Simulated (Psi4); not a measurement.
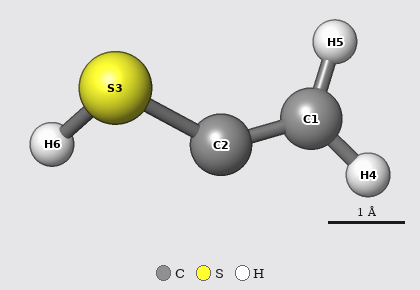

*The structure (ball-and-stick view, seen at an oblique angle; atoms are numbered from 1 in the order of the input).*

**C$_{2}$H$_{3}$S: property calculation**

The run: property calculation of C$_{2}$H$_{3}$S, multiplicity 2, SMILES C=[C]S. Method and program: B3LYP/aug-pcseg-1, UKS (Psi4 1.11).

The geometry comes from this level: GFN2-xTB.

The input (job.inp)
```
memory 1.6 GB

molecule geom {
  0 2
  C     -0.357980     0.138860    -0.976080
  C     -0.265150    -0.162780     0.286270
  S      0.936320    -0.665150     1.366470
  H     -1.323590     0.290760    -1.434170
  H      0.493710     0.303210    -1.632720
  H      0.516690     0.095090     2.390240
  units angstrom
  symmetry c1
}

set {
  basis                aug-pcseg-1
  reference            uks
  puream               true
  scf_type             pk
  dft_radial_points    99
  dft_spherical_points 590
  maxiter              150
}

e, wfn = energy('b3lyp', return_wfn=True)
oeprop(wfn, 'DIPOLE', 'QUADRUPOLE', 'MULLIKEN_CHARGES', 'LOWDIN_CHARGES', title='B3LYP')
```

Run on 1 thread of AMD EPYC 7571, 16 GiB of memory available, shared host.

Run as:
```bash
psi4 -n 1 job.inp job.out
```

Log
```
Psi4 1.11 release

   => Loading Basis Set <=

    Name: AUG-PCSEG-1
    Role: ORBITAL
    Keyword: BASIS

         ---------------------------------------------------------
                                   SCF
                              UKS Reference
                        1 Threads,   1525 MiB Core
         ---------------------------------------------------------

  ==> Geometry <==

    Molecular point group: c1
    Full point group: C1

    Geometry (in Angstrom), charge = 0, multiplicity = 2:

       Center              X                  Y                   Z               Mass
    ------------   -----------------  -----------------  -----------------  -----------------
         C           -0.733311535340     0.492425862906    -1.564755137103    12.000000000000
         C           -0.640481535340     0.190785862906    -0.302405137103    12.000000000000
         S            0.560988464660    -0.311584137094     0.777794862897    31.972071174400
         H           -1.698921535340     0.644325862906    -2.022845137103     1.007825032230
         H            0.118378464660     0.656775862906    -2.221395137103     1.007825032230
         H            0.141358464660     0.448655862906     1.801564862897     1.007825032230

  Running in c1 symmetry.

  Rotational constants: A =      2.97235  B =      0.18914  C =      0.18058 [cm^-1]
  Rotational constants: A =  89108.83348  B =   5670.17084  C =   5413.71850 [MHz]
  Nuclear repulsion =   85.843448263747604

  Charge       = 0
  Multiplicity = 2
  Electrons    = 31
  Nalpha       = 16
  Nbeta        = 15

  ==> Algorithm <==

  SCF Algorithm Type is PK.
  DIIS enabled.
  MOM disabled.
  Fractional occupation disabled.
  Guess Type is SAD.
  Energy threshold   = 1.00e-06
  Density threshold  = 1.00e-06
  Integral threshold = 1.00e-12

  ==> Primary Basis <==

  Basis Set: AUG-PCSEG-1
    Blend: AUG-PCSEG-1
    Number of shells: 44
    Number of basis functions: 100
    Number of Cartesian functions: 106
    Spherical Harmonics?: true
    Max angular momentum: 2

  ==> DFT Potential <==

   => LibXC <=

    Version 7.1.2

   => Composite Functional: B3LYP <=

    B3LYP Hyb-GGA Exchange-Correlation Functional

    Deriv               =              1
    GGA                 =           TRUE
    Meta                =          FALSE

    Exchange Hybrid     =           TRUE
    MP2 Hybrid          =          FALSE

   => Exchange Functionals <=

    0.0800   Slater exchange
    0.7200         Becke 88

   => Exact (HF) Exchange <=

    0.2000               HF

   => Correlation Functionals <=

    0.1900   Vosko, Wilk & Nusair (VWN5_RPA)
    0.8100   Lee, Yang & Parr

   => LibXC Density Thresholds  <==

    XC_HYB_GGA_XC_B3LYP:  1.00E-15

   => Molecular Quadrature <=

    Radial Scheme          =       TREUTLER
    Pruning Scheme         =           NONE
    Nuclear Scheme         =       TREUTLER

    Blocking Scheme        =         OCTREE
    BS radius alpha        =              1
    Pruning alpha          =              1
    Radial Points          =             99
    Spherical Points       =            590
    Total Points           =         338731
    Total Blocks           =           2518
    Max Points             =            256
    Max Functions          =            100
    Weights Tolerance      =       1.00E-15

  ==> Integral Setup <==

  Using in-core PK algorithm.
   Calculation information:
      Number of atoms:                   6
      Number of AO shells:              44
      Number of primitives:             78
      Number of atomic orbitals:       106
      Number of basis functions:       100

      Integral cutoff                 1.00e-12
      Number of threads:                 1

  Performing in-core PK
  Using 25507550 doubles for integral storage.
  We computed 479517 shell quartets total.
  Whereas there are 490545 unique shell quartets.

  ==> DiskJK: Disk-Based J/K Matrices <==

    J tasked:                  Yes
    K tasked:                  Yes
    wK tasked:                  No
    Memory [MiB]:              762
    Schwarz Cutoff:          1E-12

  Cached 33.4% of DFT collocation blocks in 0.292 [GiB].

  Minimum eigenvalue in the overlap matrix is 1.0820366206E-04.
  Reciprocal condition number of the overlap matrix is 1.2045976321E-05.
    Using symmetric orthogonalization.

  ==> Pre-Iterations <==

  SCF Guess: Superposition of Atomic Densities via on-the-fly atomic UHF (no occupation information).

   -------------------------
    Irrep   Nso     Nmo
   -------------------------
     A        100     100
   -------------------------
    Total     100     100
   -------------------------

  ==> Iterations <==

                        Total Energy        Delta E     RMS |[F,P]|

   @UKS iter SAD:  -475.68841633544793   -4.75688e+02   0.00000e+00
   @UKS iter   1:  -475.63032308047929    5.80933e-02   8.79124e-03 DIIS/ADIIS
   @UKS iter   2:  -473.15050807713811    2.47982e+00   1.77719e-02 DIIS/ADIIS
   @UKS iter   3:  -476.06365789882233   -2.91315e+00   2.23508e-03 DIIS/ADIIS
   @UKS iter   4:  -476.06933661186957   -5.67871e-03   2.40095e-03 DIIS/ADIIS
   @UKS iter   5:  -476.09752405992310   -2.81874e-02   5.84731e-04 DIIS/ADIIS
   @UKS iter   6:  -476.10003742172177   -2.51336e-03   1.58350e-04 DIIS/ADIIS
   @UKS iter   7:  -476.10027797892826   -2.40557e-04   6.08585e-05 DIIS
   @UKS iter   8:  -476.10032146404018   -4.34851e-05   2.48624e-05 DIIS
   @UKS iter   9:  -476.10033030726015   -8.84322e-06   9.22178e-06 DIIS
   @UKS iter  10:  -476.10033312215330   -2.81489e-06   4.22499e-06 DIIS
   @UKS iter  11:  -476.10033388780818   -7.65655e-07   1.66082e-06 DIIS
   @UKS iter  12:  -476.10033398005692   -9.22487e-08   6.21888e-07 DIIS
  Energy and wave function converged.

  ==> Post-Iterations <==

   Electrons on quadrature grid:
      Nalpha   =   16.0000000500 ; deviation = 5.004e-08
      Nbeta    =   14.9999999969 ; deviation = -3.110e-09
      Ntotal   =   31.0000000469 ; deviation = 4.693e-08

   @Spin Contamination Metric:   6.722011963E-03
   @S^2 Expected:                7.500000000E-01
   @S^2 Observed:                7.567220120E-01
   @S   Expected:                5.000000000E-01
   @S   Observed:                5.000000000E-01

    Orbital Energies [Eh]
    ---------------------

    Alpha Occupied:

       1A    -88.887702     2A    -10.222099     3A    -10.186899
       4A     -7.971333     5A     -5.939992     6A     -5.937065
       7A     -5.931517     8A     -0.831871     9A     -0.738768
      10A     -0.554320    11A     -0.476273    12A     -0.440401
      13A     -0.413094    14A     -0.336391    15A     -0.274622
      16A     -0.215219

    Alpha Virtual:

      17A     -0.023839    18A     -0.011788    19A      0.005640
      20A      0.011075    21A      0.018788    22A      0.037044
      23A      0.048161    24A      0.050932    25A      0.065081
      26A      0.074610    27A      0.077573    28A      0.079306
      29A      0.092522    30A      0.097770    31A      0.110194
      32A      0.113944    33A      0.122463    34A      0.146990
      35A      0.155208    36A      0.168586    37A      0.171075
      38A      0.191525    39A      0.206076    40A      0.219131
      41A      0.224778    42A      0.229528    43A      0.236511
      44A      0.245892    45A      0.260586    46A      0.262692
      47A      0.292307    48A      0.303173    49A      0.309044
      50A      0.312344    51A      0.330633    52A      0.340508
      53A      0.363702    54A      0.368988    55A      0.382514
      56A      0.397308    57A      0.423111    58A      0.432638
      59A      0.441474    60A      0.462191    61A      0.483720
      62A      0.506107    63A      0.576898    64A      0.630198
      65A      0.664538    66A      0.717403    67A      0.770099
      68A      0.786004    69A      0.799682    70A      0.819405
      71A      0.850574    72A      0.866899    73A      0.897314
      74A      0.948730    75A      0.957720    76A      0.970179
      77A      1.029889    78A      1.080364    79A      1.148158
      80A      1.291751    81A      1.498874    82A      1.526250
      83A      1.607666    84A      1.754643    85A      1.803270
      86A      1.858587    87A      1.934554    88A      1.949063
      89A      2.020437    90A      2.071778    91A      2.106256
      92A      2.140881    93A      2.463788    94A      2.493747
      95A      2.544455    96A      2.629617    97A      2.685258
      98A      2.958355    99A      3.223366   100A      3.424332

    Beta Occupied:

       1A    -88.886651     2A    -10.208382     3A    -10.187369
       4A     -7.970356     5A     -5.938999     6A     -5.935640
       7A     -5.929427     8A     -0.817475     9A     -0.731648
      10A     -0.539749    11A     -0.463795    12A     -0.427248
      13A     -0.399770    14A     -0.320934    15A     -0.261180

    Beta Virtual:

      16A     -0.093440    17A     -0.021791    18A     -0.003004
      19A      0.006369    20A      0.015077    21A      0.019905
      22A      0.037398    23A      0.050296    24A      0.052170
      25A      0.065086    26A      0.076140    27A      0.079278
      28A      0.081974    29A      0.094186    30A      0.098232
      31A      0.111988    32A      0.116661    33A      0.126015
      34A      0.148536    35A      0.156247    36A      0.170310
      37A      0.174019    38A      0.193349    39A      0.210429
      40A      0.221597    41A      0.227993    42A      0.230598
      43A      0.237116    44A      0.250044    45A      0.263438
      46A      0.265012    47A      0.295024    48A      0.305719
      49A      0.312955    50A      0.315336    51A      0.334059
      52A      0.343922    53A      0.369801    54A      0.374559
      55A      0.385949    56A      0.400294    57A      0.424873
      58A      0.434955    59A      0.449893    60A      0.466633
      61A      0.488640    62A      0.515241    63A      0.581226
      64A      0.636925    65A      0.669349    66A      0.722783
      67A      0.778557    68A      0.793043    69A      0.804409
      70A      0.830364    71A      0.856465    72A      0.875845
      73A      0.903429    74A      0.960638    75A      0.966511
      76A      0.976030    77A      1.040847    78A      1.091133
      79A      1.157430    80A      1.296718    81A      1.512658
      82A      1.537365    83A      1.613141    84A      1.802082
      85A      1.836607    86A      1.876893    87A      1.939330
      88A      1.957965    89A      2.029724    90A      2.084082
      91A      2.120807    92A      2.153503    93A      2.470268
      94A      2.500643    95A      2.560279    96A      2.638660
      97A      2.702264    98A      2.968804    99A      3.229834
     100A      3.434738

    Final Occupation by Irrep:
              A
    DOCC [    15 ]
    SOCC [     1 ]
    NA   [    16 ]
    NB   [    15 ]

  @UKS Final Energy:  -476.10033398005692

   => Energetics <=

    Nuclear Repulsion Energy =             85.8434482637476037
    One-Electron Energy =                -823.8575730526783900
    Two-Electron Energy =                 292.2502959183032090
    DFT Exchange-Correlation Energy =     -30.3365051094293889
    Empirical Dispersion Energy =           0.0000000000000000
    VV10 Nonlocal Energy =                  0.0000000000000000
    Total Energy =                       -476.1003339800569165

  UHF NO Occupations:
  HONO-2 :   14  A 1.9987834
  HONO-1 :   15  A 1.9983905
  HONO-0 :   16  A 1.0000000
  LUNO+0 :   17  A 0.0016095
  LUNO+1 :   18  A 0.0012166
  LUNO+2 :   19  A 0.0002834
  LUNO+3 :   20  A 0.0001242

Computation Completed

Properties will be evaluated at   0.000000,   0.000000,   0.000000 [a0]

Properties computed using the SCF density matrix

 Multipole Moments:

 ------------------------------------------------------------------------------------
     Multipole            Electronic (a.u.)      Nuclear  (a.u.)        Total (a.u.)
 ------------------------------------------------------------------------------------

 L = 1.  Multiply by 2.5417464519 to convert [e a0] to [Debye]
 Dipole X            :          1.4065123           -1.3343878            0.0721245
 Dipole Y            :         -1.4247126            1.6321220            0.2074093
 Dipole Z            :          2.3353717           -2.2694085            0.0659632
 Magnitude           :                                                    0.2292852

 ------------------------------------------------------------------------------------

	total time  =         60 seconds =       1.00 minutes

Properties will be evaluated at   0.000000,   0.000000,   0.000000 [a0]

Properties computed using the B3LYP density matrix

 Multipole Moments:

 ------------------------------------------------------------------------------------
     Multipole            Electronic (a.u.)      Nuclear  (a.u.)        Total (a.u.)
 ------------------------------------------------------------------------------------

 L = 1.  Multiply by 2.5417464519 to convert [e a0] to [Debye]
 Dipole X            :          1.4065123           -1.3343878            0.0721245
 Dipole Y            :         -1.4247126            1.6321220            0.2074093
 Dipole Z            :          2.3353717           -2.2694085            0.0659632
 Magnitude           :                                                    0.2292852

 L = 2.  Multiply by 1.3450342976 to convert [e a0^2] to [Debye ang]
 Quadrupole XX       :        -68.5202888           48.7215852          -19.7987036
 Quadrupole XY       :         23.3639898          -23.7475443           -0.3835545
 Quadrupole XZ       :        -65.4019704           65.9094537            0.5074833
 Quadrupole YY       :        -35.8943444           15.2643455          -20.6299989
 Quadrupole YZ       :         38.8960013          -38.5708831            0.3251183
 Quadrupole ZZ       :       -148.9753814          132.8115341          -16.1638472
 Traceless XX        :         15.9430493          -16.8775697           -0.9345204
 Traceless YY        :         48.5689938          -50.3348094           -1.7658156
 Traceless ZZ        :        -64.5120432           67.2123792            2.7003360

 ------------------------------------------------------------------------------------
  Mulliken Charges: (a.u.)
   Center  Symbol    Alpha    Beta     Spin     Total
       1     C     2.86932  3.10332 -0.23399  0.02736
       2     C     3.83625  2.86310  0.97315 -0.69936
       3     S     7.98131  7.82403  0.15728  0.19466
       4     H     0.42525  0.40219  0.02306  0.17256
       5     H     0.50804  0.42930  0.07874  0.06266
       6     H     0.37983  0.37807  0.00176  0.24210

   Total alpha = 16.00000, Total beta = 15.00000, Total charge = -0.00000

  Lowdin Charges: (a.u.)
   Center  Symbol    Alpha    Beta     Spin     Total
       1     C     3.07088  3.00085  0.07003 -0.07174
       2     C     3.59691  2.95497  0.64194 -0.55188
       3     S     7.74183  7.54029  0.20154  0.71788
       4     H     0.50750  0.48168  0.02582  0.01082
       5     H     0.51126  0.47142  0.03984  0.01732
       6     H     0.57162  0.55078  0.02084 -0.12240

  Total alpha = 16.00000, Total beta = 15.00000, Total charge = -0.00000

    Psi4 run time: 0:01:01.01
```

Key numbers

- outcome: converged
- total energy: −476.100334 hartree
- basis functions: 100
- ⟨S²⟩: 0.757
- dipole moment: 0.58 D
- wall time: 63 s
- peak memory: 0.72 GiB
